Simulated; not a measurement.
**Geometry relaxation, with input and output: WH4ClF (part 1 of 2)**

WH4ClF, computed with RKS PBE/def2-SVP.

The input holds or restrains some coordinates. It belongs to a series of runs on one base structure; here: pulled along the bonds that form and break, towards end B. Figures and captions count atoms from 1; the log counts them from 0 in places.

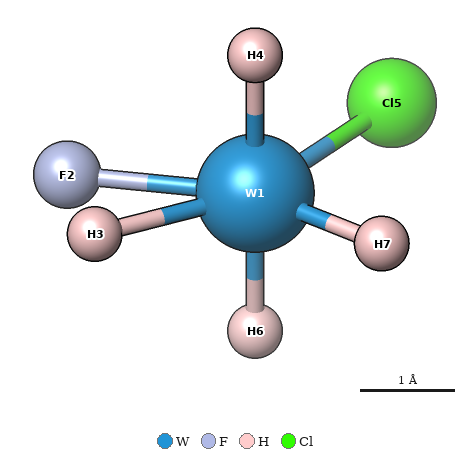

Figure 1. The starting structure (ball-and-stick view, seen at a tilt; atoms are numbered from 1 in the order of the input). Sticks mark near contacts. Bond lengths as drawn: Cl–W 2.39 Å, F–W 2.05 Å and H–W 1.72 to 1.92 Å.

Input
```yaml
crystal:
  periodic: [false, false, false]
  atoms:
    - { symbol: W, position_ang: [0.0, 0.0, 0.0] }
    - { symbol: F, position_ang: [0.9293, 0.0, 1.8273] }
    - { symbol: H, position_ang: [1.7303, 0.0, 0.8322] }
    - { symbol: H, position_ang: [0.0, 1.72, 0.0] }
    - { symbol: Cl, position_ang: [-2.39, 0.0, 0.0] }
    - { symbol: H, position_ang: [0.0, -1.72, 0.0] }
    - { symbol: H, position_ang: [0.0, 0.0, -1.72] }
basis:
  gaussian: { orbitals: def2-SVP }
hamiltonian:
  xc: pbe
relax:
  f_tol: 0.15
  max_steps: 25
  restrain:
    - { distance: [1, 2], at: 0.92, k: 30.0 }
    - { distance: [0, 1], at: 3.05, k: 30.0 }
    - { distance: [0, 2], at: 2.92, k: 30.0 }
output:
  orbitals: {}
```

Hardware: 1 thread of Arm Neoverse V2, 24 GiB of memory available, shared host.

Command:
```bash
dft run input.yaml --threads 1 --pin off --max-ram 2048MiB --backend cpu --events-out ev --progress --plain --runs-dir out
```

What the program printed
```
The last accepted step is kept in [file] (removed where the run ends without a failure and the disk answers)
Engine: dft, aarch64-unknown-linux-gnu
Functional definition: PBE
  parameter kappa = 0.804
  parameter beta = 0.06672455060314922
  exchange = pbe_x(kappa = kappa, mu = beta*pi^2/3)
  correlation = pbe_c(beta = beta)
882 factors; their error is unknown
mean field evaluation 1: about -17106.1863 eV, gradient 3.1e1 eV
mean field evaluation 2: about -17090.9394 eV, gradient 7.1e1 eV
mean field evaluation 4: about -17102.4404 eV, gradient 3.9e1 eV
mean field evaluation 8: about -17110.4210 eV, gradient 2.1e1 eV
mean field evaluation 16: about -17111.8973 eV, gradient 3.1e-3 eV
mean field evaluation 32: about -17110.0947 eV, gradient 3.7e0 eV
mean field evaluation 64: about -17110.7098 eV, gradient 9.3e0 eV
mean field evaluation 96: about -17110.0444 eV, gradient 3.8e0 eV
mean field evaluation 128: about -17110.1114 eV, gradient 1.0e-4 eV
mean field -17111.89728005 eV, -628.8506261813 hartree, gradient 5.4e-6 eV, S^2 0.000000; 3 other end points of the search recorded, 0 dependent functions left out
the calculation of the forces begins
reference -17111.89734000 eV, -628.8506283843 hartree; 22, 22 occupied and 62, 62 virtual orbitals, 882 factors
WARN: the results are in doubt because the forces break the atoms' symmetry
relax step   1: F+E_penalty+E_count = -17111.89728005 eV  Δ(F+E_penalty+E_count) = +0.000e0 eV  max|allowed force component| = 5.300e0 eV/Å  E_restraint = 31.91468571 eV  max|allowed force component, restraints' pulls added| = 4.593e1 eV/Å  Δτ_max = 0.0000 Å  (610 SCF iters, accepted)
  distance F 1 - H 2 = 1.2774 Å
  distance W 0 - F 1 = 2.0500 Å
  distance W 0 - H 2 = 1.9200 Å
these checks for a lower state are left out or cut short: starts, cluster_reference, orbital_swaps, neighbouring_geometries, increment
882 factors; their error is unknown
mean field evaluation 160: about -17112.6592 eV, gradient 2.3e-1 eV
mean field -17112.65932245 eV, -628.8786307231 hartree, gradient 2.5e-5 eV, S^2 0.000000; 0 other end points of the search recorded, 0 dependent functions left out
[... from here on the field's lines of each further geometry are left out, up to the last ...]
relax step   2: F+E_penalty+E_count = -17112.65932245 eV  Δ(F+E_penalty+E_count) = -7.620e-1 eV  max|allowed force component| = 4.436e0 eV/Å  E_restraint = 17.50358247 eV  max|allowed force component, restraints' pulls added| = 3.453e1 eV/Å  Δτ_max = 0.1963 Å  (52 SCF iters, accepted)
relax step   3: F+E_penalty+E_count = -17113.07737999 eV  Δ(F+E_penalty+E_count) = -4.181e-1 eV  max|allowed force component| = 3.714e0 eV/Å  E_restraint = 7.47982967 eV  max|allowed force component, restraints' pulls added| = 1.938e1 eV/Å  Δτ_max = 0.1926 Å  (51 SCF iters, accepted)
relax step   4: F+E_penalty+E_count = -17113.79323792 eV  Δ(F+E_penalty+E_count) = -7.159e-1 eV  max|allowed force component| = 4.226e0 eV/Å  E_restraint = 0.76480635 eV  max|allowed force component, restraints' pulls added| = 4.226e0 eV/Å  Δτ_max = 0.1949 Å  (54 SCF iters, accepted)
relax step   5: F+E_penalty+E_count = -17114.56202360 eV  Δ(F+E_penalty+E_count) = -7.688e-1 eV  max|allowed force component| = 1.624e0 eV/Å  E_restraint = 0.02408928 eV  max|allowed force component, restraints' pulls added| = 1.298e0 eV/Å  Δτ_max = 0.1945 Å  (50 SCF iters, accepted)
relax step   6: F+E_penalty+E_count = -17114.84944219 eV  Δ(F+E_penalty+E_count) = -2.874e-1 eV  max|allowed force component| = 7.562e-1 eV/Å  E_restraint = 0.01481262 eV  max|allowed force component, restraints' pulls added| = 1.045e0 eV/Å  Δτ_max = 0.1949 Å  (58 SCF iters, accepted)
relax step   7: F+E_penalty+E_count = -17114.96080241 eV  Δ(F+E_penalty+E_count) = -1.114e-1 eV  max|allowed force component| = 1.112e0 eV/Å  E_restraint = 0.02783672 eV  max|allowed force component, restraints' pulls added| = 1.943e0 eV/Å  Δτ_max = 0.1894 Å  (47 SCF iters, accepted)
relax step   8: F+E_penalty+E_count = -17114.99920807 eV  Δ(F+E_penalty+E_count) = -3.841e-2 eV  max|allowed force component| = 5.426e-1 eV/Å  E_restraint = 0.01250146 eV  max|allowed force component, restraints' pulls added| = 9.871e-1 eV/Å  Δτ_max = 0.0590 Å  (35 SCF iters, accepted)
relax step   9: F+E_penalty+E_count = -17115.05551889 eV  Δ(F+E_penalty+E_count) = -5.631e-2 eV  max|allowed force component| = 3.680e-1 eV/Å  E_restraint = 0.00638042 eV  max|allowed force component, restraints' pulls added| = 4.099e-1 eV/Å  Δτ_max = 0.1206 Å  (40 SCF iters, accepted)
relax step  10: F+E_penalty+E_count = -17115.12774322 eV  Δ(F+E_penalty+E_count) = -7.222e-2 eV  max|allowed force component| = 9.355e-1 eV/Å  E_restraint = 0.02753307 eV  max|allowed force component, restraints' pulls added| = 1.432e0 eV/Å  Δτ_max = 0.1950 Å  (41 SCF iters, accepted)
relax step  11: F+E_penalty+E_count = -17115.15409928 eV  Δ(F+E_penalty+E_count) = -2.636e-2 eV  max|allowed force component| = 1.562e0 eV/Å  E_restraint = 0.07132341 eV  max|allowed force component, restraints' pulls added| = 3.197e0 eV/Å  Δτ_max = 0.1927 Å  (41 SCF iters, rejected (line search))
relax step  12: F+E_penalty+E_count = -17115.17106165 eV  Δ(F+E_penalty+E_count) = -4.332e-2 eV  max|allowed force component| = 5.318e-1 eV/Å  E_restraint = 0.01516338 eV  max|allowed force component, restraints' pulls added| = 7.747e-1 eV/Å  Δτ_max = 0.0939 Å  (32 SCF iters, accepted)
relax step  13: F+E_penalty+E_count = -17115.20227018 eV  Δ(F+E_penalty+E_count) = -3.121e-2 eV  max|allowed force component| = 4.465e-1 eV/Å  E_restraint = 0.01281155 eV  max|allowed force component, restraints' pulls added| = 6.117e-1 eV/Å  Δτ_max = 0.0992 Å  (31 SCF iters, accepted)
relax step  14: F+E_penalty+E_count = -17115.22787208 eV  Δ(F+E_penalty+E_count) = -2.560e-2 eV  max|allowed force component| = 3.140e-1 eV/Å  E_restraint = 0.00975924 eV  max|allowed force component, restraints' pulls added| = 3.389e-1 eV/Å  Δτ_max = 0.1500 Å  (41 SCF iters, accepted)
relax step  15: F+E_penalty+E_count = -17115.23313484 eV  Δ(F+E_penalty+E_count) = -5.263e-3 eV  max|allowed force component| = 5.746e-1 eV/Å  E_restraint = 0.00637279 eV  max|allowed force component, restraints' pulls added| = 1.797e-1 eV/Å  Δτ_max = 0.0839 Å  (39 SCF iters, accepted)
the calculation of the forces begins
reference -17115.23817890 eV, -628.9734019495 hartree; 22, 22 occupied and 62, 62 virtual orbitals, 882 factors
relax step  16: F+E_penalty+E_count = -17115.23812025 eV  Δ(F+E_penalty+E_count) = -4.985e-3 eV  max|allowed force component| = 4.752e-1 eV/Å  E_restraint = 0.00670596 eV  max|allowed force component, restraints' pulls added| = 6.322e-2 eV/Å  Δτ_max = 0.0699 Å  (33 SCF iters, accepted)
  distance F 1 - H 2 = 0.9361 Å
  distance W 0 - F 1 = 3.0373 Å
  distance W 0 - H 2 = 2.9149 Å
882 factors; their error is unknown
mean field evaluation 320: about -17115.2700 eV, gradient 2.1e0 eV
```

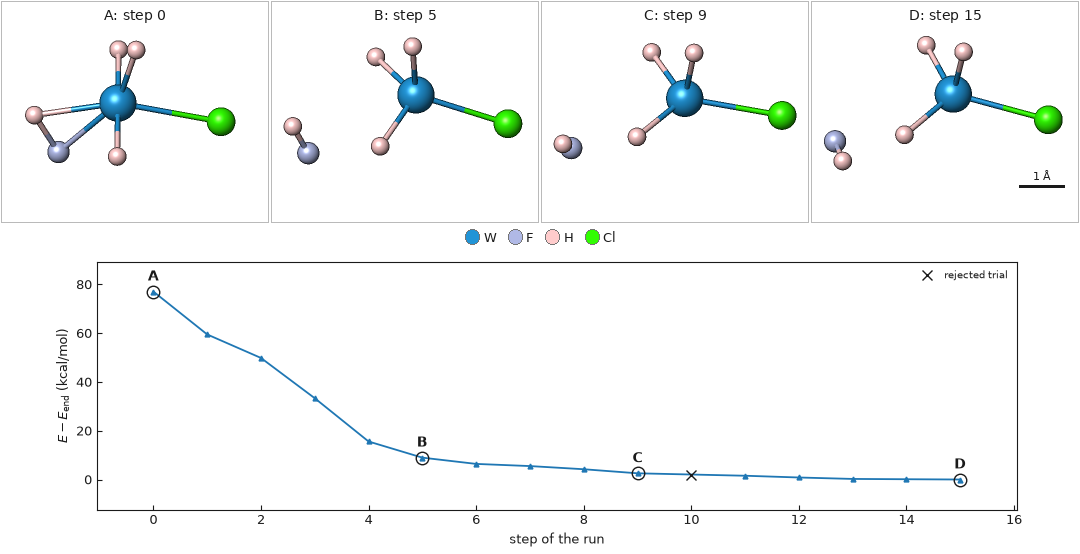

Figure 2. Frames of the restrained relaxation (ball-and-stick view, seen at a tilt) above the curves, on which the letters mark them (the first geometry is step 0 here and step 1 in the log).

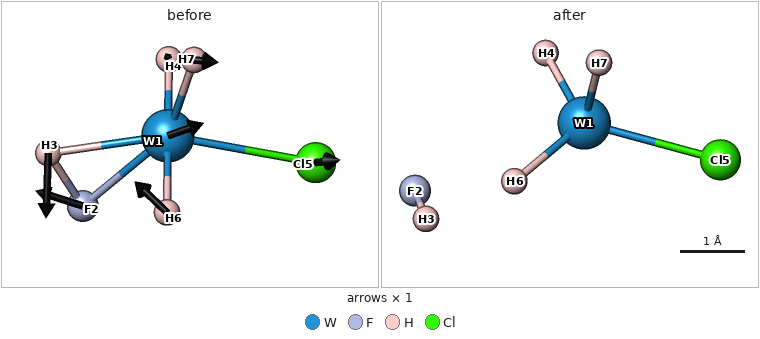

Figure 3. Before (left) and after (right) the restrained relaxation, at one scale (ball-and-stick view, seen at a tilt). The black arrows give the displacements, at true length. H3 moves most after the best rigid fit: 1.03 Å. Largest moves by element: H 1.03 Å, F 0.79 Å, W 0.61 Å, Cl 0.46 Å. Among the contacts that change: W1–H3 1.920 → 2.915 Å, W1–F2 2.050 → 3.037 Å, F2–H3 1.277 → 0.936 Å, W1–Cl5 2.390 → 2.218 Å. New bonds form: F2–H3 (1.28 → 0.94 Å). Bonds break: W1–F2 (2.05 → 3.04 Å), W1–H3 (1.92 → 2.91 Å). Among the angles that change: H4–W1–H6 180.0° → 119.5°, Cl5–W1–H6 90.0° → 119.6°, H4–W1–Cl5 90.0° → 119.3°. After 15 geometry steps the energy has fallen by 77.0 kcal/mol. The largest force component goes from 5.3 to 0.48 eV/Å. The line search rejected the trial step at point 10 (counted from 0) and went back. (Atoms are counted from 1 in the order of the input.)

```
mean field -17115.23812025 eV, -628.9733997942 hartree, gradient 4.7e-5 eV, S^2 0.000000; 5 other end points of the search recorded, 0 dependent functions left out
the calculation of the forces begins
reference -17115.23817890 eV, -628.9734019494 hartree; 22, 22 occupied and 62, 62 virtual orbitals, 882 factors
Total energy: -17115.23817890 eV, -628.9734019494 hartree
Atom 0 at    -0.531393     0.184784    -0.232050 Å, force     0.430337    -0.109351     0.329503 eV/Å
Atom 1 at     1.701784     0.186445     1.826598 Å, force    -0.233259     0.475221    -0.130699 eV/Å
Atom 2 at     1.595279    -0.702475     1.553119 Å, force    -0.153700    -0.427173    -0.215772 eV/Å
Atom 3 at     0.047759     1.786346    -0.073925 Å, force    -0.014479     0.024719     0.013044 eV/Å
Atom 4 at    -2.718842    -0.176908    -0.288235 Å, force    -0.031797     0.022552     0.010619 eV/Å
Atom 5 at     0.541365    -1.132722     0.027891 Å, force    -0.010999     0.015529    -0.014576 eV/Å
Atom 6 at    -0.366351    -0.145470    -1.873898 Å, force     0.013898    -0.001498     0.007880 eV/Å
Dipole moment:    -0.052970    -0.210162     0.216531 e Å
```

Trajectory as extended XYZ (Å, eV, eV/Å), 15 of the 16 frames kept, from step=1 to step=16
```
7
Properties=species:S:1:pos:R:3:forces:R:3 step=1 energy=-17111.89728
W     0.0000    0.0000    0.0000   -5.3005  -0.3784   3.7391
F     0.9293    0.0000    1.8273   -0.8317   0.2347   0.1821
H     1.7303    0.0000    0.8322    0.9456  -0.0987  -1.6910
H     0.0000    1.7200    0.0000    1.1078   1.4851  -1.0400
Cl   -2.3900    0.0000    0.0000    1.6141   0.3596  -0.2100
H     0.0000   -1.7200    0.0000    1.5799  -1.7938  -1.0502
H     0.0000    0.0000   -1.7200    0.8849   0.1915   0.0699
7
Properties=species:S:1:pos:R:3:forces:R:3 step=2 energy=-17112.65932
W    -0.1622   -0.0019   -0.1105   -4.4356  -0.7684   1.3494
F     1.0019    0.0012    1.8778    1.1066   0.1919  -2.3983
H     1.8025   -0.0005    0.9109   -1.2959   0.1944   1.5406
H     0.0052    1.7277   -0.0062    1.8211   0.3367   0.5862
Cl   -2.3896    0.0019   -0.0016    0.4857   0.2913  -0.1627
H     0.0078   -1.7294   -0.0063    1.8433  -0.4413   0.4158
H     0.0040    0.0010   -1.7245    0.4748   0.1954  -1.3310
```

The PBE/def2-SVP relaxation behind this (7 atoms in its input) took 77 s on one thread of Arm Neoverse V2. The machine was shared with other jobs. The program was a development build.
